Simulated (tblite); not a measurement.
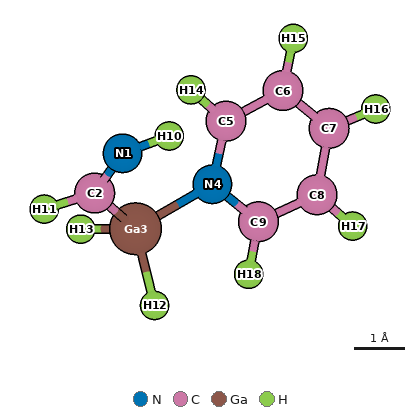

Fig. 1: The structure as given in the input (ball-and-stick view, seen at a tilt; atoms are numbered from 1 in the order of the input). Sticks mark near contacts. Bond lengths as drawn: C–C 1.38 Å, C–Ga 1.96 Å, C–H 1.08 to 1.10 Å, C–N 1.27 to 1.37 Å, Ga–H 1.61 to 1.63 Å, Ga–N 1.89 Å and H–N 1.02 Å.

**Geometry relaxation, with input and output: C6H9GaN2 (part 1 of 2)**

C6H9GaN2, computed with GFN2-xTB geometry optimisation, gas phase (tblite 0.8.0).

It belongs to a series of runs on one base structure; here: H on Ga replaced by CH=NH.

Input file
```
{"job": {"kind": "relax", "xc": "GFN2-xTB", "basis": "xTB"}, "charge": 0, "multiplicity": 1}
N     -3.032100     1.343200     0.318100
C     -3.122700     0.079500     0.189400
Ga    -1.604200    -1.160000     0.190600
N      0.086600    -0.358300    -0.052000
C      0.334600     0.748400    -0.727100
C      1.593300     1.299100    -0.883900
C      2.661900     0.662100    -0.283700
C      2.440700    -0.490800     0.444300
C      1.152500    -0.987400     0.543800
H     -2.146200     1.827700     0.426300
H     -4.137400    -0.336300     0.093400
H     -1.604000    -1.935100     1.620200
H     -1.865600    -2.272900    -0.941500
H     -0.472400     1.270100    -1.217200
H      1.775700     2.214100    -1.443600
H      3.685100     1.026400    -0.334100
H      3.268100    -1.019200     0.930800
H      0.977200    -1.904000     1.114600
```

The first line tells a small driver script what to run in tblite; the rest is the geometry in Å.

Run on 1 CPU thread, shared host.

Run as:
```bash
OMP_NUM_THREADS=1 python <driver script> task.json out
```

Output
```
step      E/eV     max force
  0    -663.62024    2.438
  1    -663.82285    1.717
  2    -663.96708    0.933
  3    -664.00810    0.631
  4    -664.02999    0.356
  5    -664.04685    0.318
  6    -664.06037    0.338
  7    -664.06941    0.296
  8    -664.07883    0.236
  9    -664.08656    0.218
 10    -664.09196    0.206
 11    -664.09589    0.159
 12    -664.09970    0.135
 13    -664.10350    0.203
 14    -664.10642    0.183
 15    -664.10804    0.103
 16    -664.10891    0.069
 17    -664.10960    0.067
 18    -664.11033    0.067
 19    -664.11096    0.066
 20    -664.11145    0.053
 21    -664.11186    0.051
 22    -664.11229    0.056
 23    -664.11283    0.065
 24    -664.11352    0.067
 25    -664.11429    0.077
 26    -664.11492    0.072
 27    -664.11537    0.049
 28    -664.11577    0.050
 29    -664.11630    0.062
 30    -664.11704    0.078
 31    -664.11782    0.079
 32    -664.11845    0.061
 33    -664.11900    0.065
 34    -664.11969    0.068
 35    -664.12074    0.087
 36    -664.12230    0.113
 37    -664.12444    0.148
 38    -664.12722    0.179
 39    -664.13041    0.168
 40    -664.13316    0.118
 41    -664.13469    0.071
 42    -664.13534    0.047
 43    -664.13573    0.051
 44    -664.13597    0.064
 45    -664.13628    0.045
 46    -664.13654    0.043
 47    -664.13692    0.060
 48    -664.13731    0.083
 49    -664.13801    0.090
 50    -664.13864    0.065
 51    -664.13917    0.045
 52    -664.13970    0.056
 53    -664.14042    0.069
 54    -664.14132    0.077
 55    -664.14218    0.061
 56    -664.14288    0.063
 57    -664.14357    0.068
 58    -664.14444    0.091
 59    -664.14561    0.089
 60    -664.14666    0.111
 61    -664.14759    0.127
 62    -664.14870    0.084
 63    -664.15012    0.079
 64    -664.15200    0.076
 65    -664.15404    0.103
 66    -664.15624    0.124
 67    -664.15648    0.185
 68    -664.15888    0.156
 69    -664.15962    0.070
 70    -664.16056    0.062
 71    -664.16144    0.082
 72    -664.16232    0.076
 73    -664.16356    0.118
 74    -664.16504    0.075
 75    -664.16581    0.198
 76    -664.16722    0.092
 77    -664.16834    0.114
 78    -664.17053    0.194
 79    -664.17232    0.185
 80    -664.17385    0.254
 81    -664.17794    0.200
 82    -664.18239    0.141
 83    -664.18622    0.172
 84    -664.18864    0.204
 85    -664.18308    0.641
 86    -664.19489    0.180
 87    -664.19757    0.102
 88    -664.20147    0.664
 89    -664.20594    0.299
 90    -664.20939    0.225
 91    -664.21374    0.400
 92    -664.21735    0.153
 93    -664.21962    0.117
 94    -664.21815    0.509
 95    -664.22534    0.124
 96    -664.22727    0.099
 97    -664.22939    0.288
 98    -664.23129    0.104
 99    -664.23258    0.096
100    -664.23685    0.081
101    -664.23786    0.103
102    -664.23890    0.078
103    -664.23991    0.124
104    -664.24105    0.081
105    -664.24174    0.069
106    -664.24223    0.056
107    -664.24259    0.055
108    -664.24335    0.043
109    -664.24388    0.048
110    -664.24441    0.054
111    -664.24484    0.047
112    -664.24524    0.051
113    -664.24566    0.050
114    -664.24601    0.044
115    -664.24629    0.034
116    -664.24649    0.040
117    -664.24667    0.034
118    -664.24685    0.052
119    -664.24706    0.038
120    -664.24737    0.034
121    -664.24787    0.065
122    -664.24861    0.093
123    -664.24964    0.104
124    -664.25039    0.076
125    -664.25091    0.140
126    -664.25158    0.063
127    -664.25194    0.034
128    -664.25215    0.023
129    -664.25225    0.030
130    -664.25232    0.017
131    -664.25236    0.015
132    -664.25241    0.014
133    -664.25245    0.016
134    -664.25249    0.016
135    -664.25254    0.017
136    -664.25262    0.024
137    -664.25272    0.026
138    -664.25283    0.024
139    -664.25295    0.026
140    -664.25307    0.027
141    -664.25322    0.029
142    -664.25342    0.036
143    -664.25366    0.040
144    -664.25391    0.049
145    -664.25421    0.054
146    -664.25468    0.061
147    -664.25512    0.056
148    -664.25560    0.047
149    -664.25599    0.039
150    -664.25624    0.034
151    -664.25644    0.030
152    -664.25666    0.025
153    -664.25686    0.020
154    -664.25701    0.017
155    -664.25709    0.016
156    -664.25713    0.035
157    -664.25717    0.011
158    -664.25722    0.012
159    -664.25726    0.016
160    -664.25729    0.016
161    -664.25731    0.012
162    -664.25733    0.009
```

Trajectory as extended XYZ (Å, eV, eV/Å), 12 of the 163 frames kept, from step=0 to step=162
```
18
Properties=species:S:1:pos:R:3:forces:R:3 step=0 energy=-663.62024
N    -3.0321    1.3432    0.3181   -1.7420   0.2180  -0.0450
C    -3.1227    0.0795    0.1894    0.7840   0.9570  -0.0490
Ga   -1.6042   -1.1600    0.1906   -1.0750  -2.1440   0.4350
N     0.0866   -0.3583   -0.0520    1.8770  -0.7540   0.7650
C     0.3346    0.7484   -0.7271    0.2090   0.7620  -0.5870
C     1.5933    1.2991   -0.8839    0.4390   0.1850   0.0440
C     2.6619    0.6621   -0.2837    0.7680   0.1820   0.0970
C     2.4407   -0.4908    0.4443   -0.2670  -0.7230   0.4010
C     1.1525   -0.9874    0.5438   -0.3000   0.4340  -0.2900
H    -2.1462    1.8277    0.4263    0.4770  -0.4860  -0.0250
H    -4.1374   -0.3363    0.0934   -0.0040   0.4300   0.0750
H    -1.6040   -1.9351    1.6202    0.3430   0.2910  -0.5320
H    -1.8656   -2.2729   -0.9415    0.4070   0.4270   0.2600
H    -0.4724    1.2701   -1.2172   -0.5150  -0.1980   0.0320
H     1.7757    2.2141   -1.4436   -0.3120  -0.2670   0.0980
H     3.6851    1.0264   -0.3341   -0.2930   0.1410  -0.1940
H     3.2681   -1.0192    0.9308   -0.4280   0.2460  -0.2270
H     0.9772   -1.9040    1.1146   -0.3680   0.3010  -0.2570
18
Properties=species:S:1:pos:R:3:forces:R:3 step=15 energy=-664.10804
N    -3.1105    1.4254    0.3063    0.0140   0.0190   0.0050
C    -3.1497    0.1615    0.1954    0.0030   0.0240  -0.0190
Ga   -1.7110   -1.2862    0.2269   -0.0570   0.0850  -0.0090
N     0.1344   -0.3829   -0.0370    0.0260  -0.0150   0.0250
C     0.3457    0.7300   -0.7362   -0.0070  -0.0300   0.0120
C     1.6043    1.2895   -0.8722   -0.0140  -0.0250   0.0090
C     2.6823    0.6590   -0.2680    0.0200  -0.0150   0.0210
C     2.4597   -0.5057    0.4551   -0.0330   0.0140  -0.0070
C     1.1666   -0.9883    0.5455    0.0470  -0.0060   0.0080
H    -2.1761    1.8284    0.4344    0.0440  -0.0420   0.0140
H    -4.1888   -0.1889    0.0780    0.0280  -0.0500  -0.0200
H    -1.4383   -1.9777    1.5927    0.0210  -0.0130   0.0030
H    -1.7090   -2.2770   -0.9693    0.0240   0.0420   0.0020
H    -0.5285    1.1713   -1.1998   -0.0270  -0.0030  -0.0100
H     1.7416    2.1991   -1.4374   -0.0370  -0.0440   0.0050
H     3.6771    1.0683   -0.3621   -0.0080  -0.0110   0.0170
H     3.2719   -1.0274    0.9410   -0.0600   0.0360  -0.0460
H     0.9194   -1.8921    1.0949    0.0170   0.0330  -0.0100
18
Properties=species:S:1:pos:R:3:forces:R:3 step=29 energy=-664.11630
N    -3.0772    1.4329    0.3049    0.0000   0.0160   0.0070
C    -3.1404    0.1704    0.1865    0.0100   0.0310  -0.0100
Ga   -1.7081   -1.2683    0.2355   -0.0050  -0.0310   0.0070
N     0.1301   -0.3912   -0.0064   -0.0450  -0.0410   0.0110
C     0.3271    0.7081   -0.7277   -0.0230  -0.0210   0.0150
C     1.5792    1.2739   -0.8779   -0.0060   0.0020  -0.0050
C     2.6646    0.6626   -0.2693    0.0180  -0.0140   0.0110
C     2.4566   -0.5025    0.4549   -0.0200  -0.0260   0.0180
C     1.1703   -0.9925    0.5643   -0.0350   0.0050   0.0060
H    -2.1349    1.8021    0.4703    0.0360   0.0180   0.0240
H    -4.1765   -0.1667    0.0270   -0.0130  -0.0170  -0.0190
H    -1.4230   -1.9820    1.5843   -0.0200  -0.0250  -0.0060
H    -1.6748   -2.2070   -0.9945   -0.0070  -0.0260  -0.0140
H    -0.5553    1.1311   -1.1935   -0.0140   0.0150  -0.0060
H     1.6977    2.1727   -1.4595    0.0200   0.0420  -0.0240
H     3.6540    1.0818   -0.3576    0.0360   0.0190  -0.0270
H     3.2723   -1.0248    0.9280    0.0360   0.0240   0.0060
H     0.9296   -1.8942    1.1190    0.0320   0.0310   0.0050
18
Properties=species:S:1:pos:R:3:forces:R:3 step=44 energy=-664.13597
N    -2.9057    1.4699    0.3543   -0.0220   0.0090   0.0160
C    -3.0550    0.2291    0.1311    0.0210  -0.0270  -0.0060
Ga   -1.7296   -1.3161    0.2182   -0.0200  -0.0040  -0.0130
N     0.1139   -0.4319    0.0818    0.0030   0.0290  -0.0190
C     0.2619    0.6407   -0.6924    0.0010   0.0210  -0.0310
C     1.4917    1.2359   -0.9079   -0.0130   0.0070  -0.0030
C     2.6142    0.6783   -0.3127   -0.0160   0.0180  -0.0270
C     2.4555   -0.4502    0.4794    0.0180   0.0260   0.0030
C     1.1864   -0.9659    0.6584   -0.0010   0.0030  -0.0010
H    -1.9749    1.7366    0.6916    0.0470   0.0140   0.0410
H    -4.0742    0.0019   -0.2151   -0.0360  -0.0150  -0.0070
H    -1.5329   -2.1510    1.5116    0.0250   0.0310  -0.0140
H    -1.6732   -2.1575   -1.0836   -0.0060  -0.0040  -0.0060
H    -0.6455    1.0210   -1.1501    0.0160  -0.0160  -0.0070
H     1.5644    2.1148   -1.5308    0.0110  -0.0410   0.0160
H     3.5919    1.1101   -0.4668   -0.0190  -0.0060   0.0040
H     3.3038   -0.9220    0.9477    0.0140  -0.0080   0.0290
H     0.9985   -1.8372    1.2735   -0.0240  -0.0360   0.0230
18
Properties=species:S:1:pos:R:3:forces:R:3 step=59 energy=-664.14561
N    -2.8280    1.4527    0.4847    0.0160  -0.0110  -0.0090
C    -3.0180    0.2522    0.1152   -0.0040  -0.0110   0.0200
Ga   -1.7380   -1.3350    0.1573   -0.0330   0.0130   0.0120
N     0.1042   -0.4483    0.0665   -0.0050  -0.0370   0.0050
C     0.2460    0.6010   -0.7383    0.0060   0.0010   0.0380
C     1.4682    1.2082   -0.9526    0.0410  -0.0370  -0.0380
C     2.5897    0.6867   -0.3243    0.0050  -0.0220   0.0640
C     2.4325   -0.4025    0.5219   -0.0010  -0.0580   0.0000
C     1.1697   -0.9399    0.6923    0.0040   0.0160   0.0050
H    -1.9058    1.6299    0.8998    0.0100   0.0020   0.0330
H    -4.0227    0.1154   -0.3113   -0.0180  -0.0140  -0.0130
H    -1.5008   -2.1422    1.4587   -0.0230  -0.0420   0.0050
H    -1.7052   -2.1671   -1.1554    0.0110   0.0200   0.0370
H    -0.6658    0.9515   -1.2088    0.0120   0.0140  -0.0530
H     1.5377    2.0595   -1.6082    0.0270   0.0460  -0.0350
H     3.5681    1.1147   -0.4847   -0.0370   0.0310   0.0000
H     3.2757   -0.8393    1.0343    0.0020   0.0280  -0.0100
H     0.9836   -1.7911    1.3414   -0.0140   0.0630  -0.0610
18
Properties=species:S:1:pos:R:3:forces:R:3 step=74 energy=-664.16504
N    -2.7117    1.3525    0.8115    0.0110  -0.0240  -0.0060
C    -2.9610    0.2917    0.1576   -0.0030   0.0130   0.0160
Ga   -1.7710   -1.3581    0.0998    0.0020  -0.0280  -0.0250
N     0.0817   -0.4539   -0.0519   -0.0280   0.0500   0.0270
C     0.2692    0.5310   -0.9267    0.0060  -0.0300  -0.0110
C     1.4956    1.1461   -1.0939    0.0330  -0.0260   0.0270
C     2.5626    0.7232   -0.3121    0.0080  -0.0220  -0.0020
C     2.3577   -0.2969    0.6057    0.0020   0.0100   0.0020
C     1.0968   -0.8571    0.7043    0.0300  -0.0280  -0.0630
H    -1.8635    1.2923    1.3914   -0.0590   0.0200   0.0010
H    -3.8787    0.3743   -0.4450    0.0400   0.0230   0.0270
H    -1.4764   -2.1802    1.3901   -0.0140   0.0260  -0.0030
H    -1.7876   -2.1721   -1.2248   -0.0030   0.0090  -0.0210
H    -0.6061    0.8221   -1.4981    0.0090  -0.0250  -0.0110
H     1.6242    1.9344   -1.8193   -0.0560  -0.0090   0.0170
H     3.5353    1.1794   -0.4232   -0.0180  -0.0150   0.0230
H     3.1587   -0.6575    1.2318    0.0060   0.0230  -0.0050
H     0.8656   -1.6649    1.3910    0.0340   0.0330   0.0050
```

Timing: the GFN2-xTB geometry optimisation behind this (18 atoms in its input) needed 2.3 s of wall time on one thread of Arm Neoverse N1, with a peak memory of 0.18 GiB. The machine was shared with other jobs, which can slow a run.
